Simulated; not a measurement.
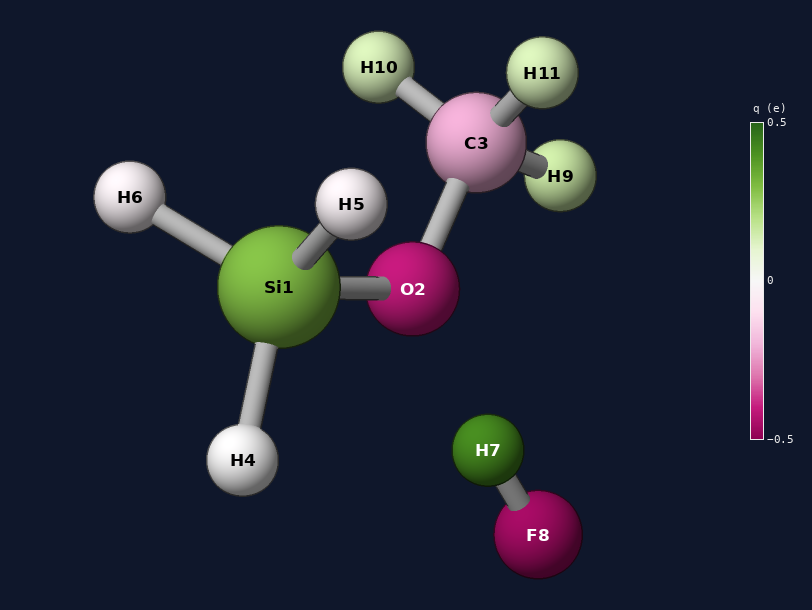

Atoms are coloured by their Mulliken charges. Computed geometry: PBE0-D4/def2-TZVP optimisation. Level of theory: RKS PBE0-D4/def2-TZVP.

> Which atom carries the highest charge (most positive or least negative)?

H7 (0.42 e).

> And the lowest?

F8 (−0.46 e).

Give the Mulliken charges atom by atom.

| atom | value (e) |
| --- | --- |
| Si1 | 0.29 |
| O2 | −0.40 |
| C3 | −0.21 |
| H4 | 0.00 |
| H5 | −0.02 |
| H6 | −0.02 |
| H7 | 0.42 |
| F8 | −0.46 |
| H9 | 0.15 |
| H10 | 0.13 |
| H11 | 0.13 |

Mulliken values depend strongly on the basis set and can even reverse the polarity of a bond.

The PBE0-D4/def2-TZVP run behind this (11 atoms in its input) took 41 s of wall time on 4 threads (processor not recorded). The program was a development build.
